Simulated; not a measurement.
# BeV: the cost of one run

Method: DFT PBE, scalar-relativistic, plane waves, PAW.

### 1 The structure to begin with

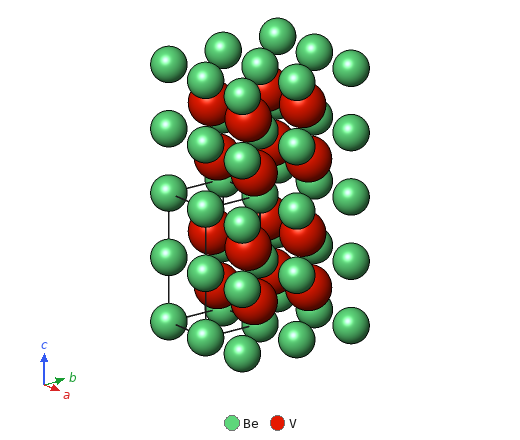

The starting structure, seen slightly off an axis (beryllium green, vanadium red). 2×2×2 cells are drawn. Atoms on the faces are drawn again on the opposite ones.

Coordinates:

```
CELL_PARAMETERS angstrom
3.12539 0.00000 0.00000
-1.56269 2.70667 0.00000
0.00000 0.00000 4.46484
ATOMIC_POSITIONS crystal
Be 0.00000 0.00000 0.00000
Be 0.00000 0.00000 0.50000
V 0.33333 0.66667 0.25000
V 0.66667 0.33333 0.75000
```

This is candidate A: nickel arsenide type (P6_3/mmc, No. 194).

(A quick probe on a coarse mesh, which set the mesh and smearing, is not shown.)

### 3 Coarse relaxation (candidate A)

input.yaml

```yaml
crystal:
  lattice:
    - [3.125388398, 0.0, 0.0]
    - [-1.562694199, 2.7066657493, 0.0]
    - [0.0, 0.0, 4.464840943]
  atoms:
    - { symbol: Be, position: [0.0, 0.0, 0.0] }
    - { symbol: Be, position: [0.0, 0.0, 0.5] }
    - { symbol: V, position: [0.3333333333, 0.6666666667, 0.25] }
    - { symbol: V, position: [0.6666666667, 0.3333333333, 0.75] }
basis:
  ecutwfc: 420
kpoints:
  mp_grid: { grid: [6, 6, 4] }
hamiltonian:
  xc: pbe
scf:
  occupations: { method: gaussian, width: 0.1 }
  lower_state_search: "off"
output:
  forces: true
  stress: true
  eigenvalues: true
relax:
  adjacent_minimum: "off"
  f_tol: 0.04
  max_steps: 70
  cell: { stress_tol: 0.4 }
```

The run is started by

```bash
$ dft run input.yaml --threads 1 --pin off --max-ram 2560MiB --backend cpu --events-out ev --progress --plain --runs-dir out
```

What time and memory should one allow on 1 thread of Arm Neoverse V2, shared host?

About 8.8 s, with a peak of 0.32 GiB.
